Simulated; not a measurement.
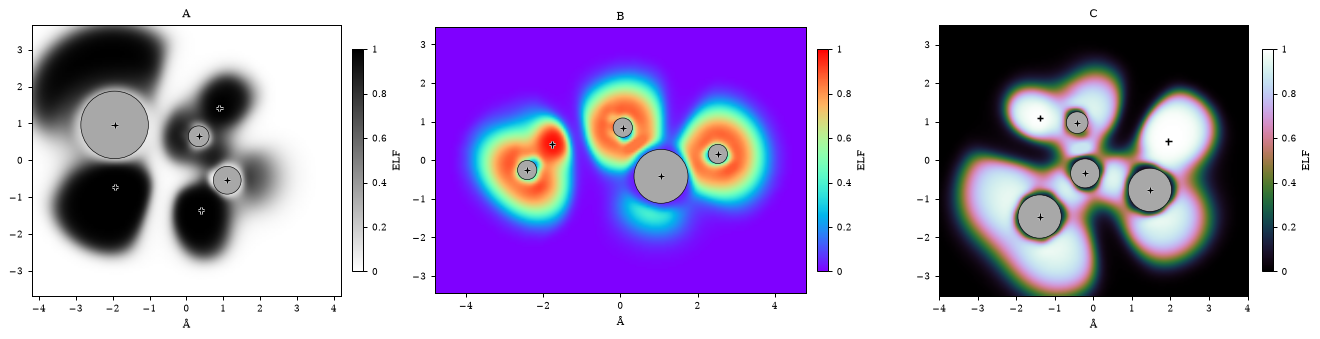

The ELF of 3 systems, each on a plane through atoms (crosses mark nuclei in the plane; grey discs cover the cores).

Method: RKS PBE0-D4/def2-TZVPP.

System 1: GaH···CH4O, the plane of atoms C3, O2 and H4. The product side of a reaction path; geometry: PBE0-D4/def2-TZVP.

```xyz
8

Ga   -2.0894   -0.4118   -1.2606
O     0.0805   -0.5541   -0.5043
C     0.7638    0.1898    0.4984
H     0.6606   -1.2054   -0.9067
H    -2.1714    0.8118   -0.0956
H     0.0345    0.8959    0.8916
H     1.6099    0.7368    0.0737
H     1.1114   -0.4631    1.3035
```

System 2: CH2OS2, the molecular plane. The product side of a reaction path; geometry: PBE0-D4/def2-TZVP.

```yaml
atoms:
  - { symbol: H, position_ang: [1.0951, 0.4110, 1.3263] }
  - { symbol: S, position_ang: [1.3920, 0.8681, -1.1768] }
  - { symbol: C, position_ang: [0.2271, 0.1540, -0.2936] }
  - { symbol: S, position_ang: [-1.2055, -0.5061, -1.0145] }
  - { symbol: O, position_ang: [0.2621, 0.0119, 1.0303] }
  - { symbol: H, position_ang: [-1.7707, -0.9389, 0.1283] }
```

System 3: F2H2Si···HF, the plane of atoms F3, Si1 and F4. The reactant side of a reaction path; geometry: PBE0-D4/def2-TZVP.

| atom | x (Å) | y (Å) | z (Å) |
| --- | --- | --- | --- |
| Si | -0.3258 | -0.5230 | -0.6739 |
| H | 1.0593 | -0.6625 | -1.1514 |
| F | -1.1406 | -1.8240 | -1.0590 |
| F | -0.2899 | -0.4609 | 0.9280 |
| H | -1.0535 | 0.6621 | -1.1554 |
| H | 0.6333 | 1.0179 | 1.6369 |
| F | 1.1172 | 1.7904 | 1.4747 |

### Which map belongs to which system?

Panel A is system 1, GaH···CH4O: the plane holds Ga, O, C and H. Ga1···O2 (2.30 Å): the ELF peaks at about 0.90 in the valence shell of O, 0.6 Å from its nucleus, and is about 0.15 at the midpoint. Panel B is system 3, F2H2Si···HF: the plane holds Si, F and H. F4···H6 (1.88 Å): the ELF dips to about 0.05 between them: a closed-shell contact with the geometry of a hydrogen bond. Panel C is system 2, CH2OS2: the plane holds H, S, C and O. C–O (1.33 Å): the ELF peaks at about 0.85 between the atoms; a shared but strongly polarised pair.

Timing: 3 timed runs behind this (PBE0-D4/def2-TZVPP; inputs of 6 to 8 atoms) took 2.1 to 2.9 s of wall time each, on 2 threads of Arm Neoverse V1. Launch command: `dft run in.yaml --threads 2 --pin off --events-out ev --progress --plain --max-ram 4352MiB`. The hosts were shared, so the times are rough. The program was a development build.
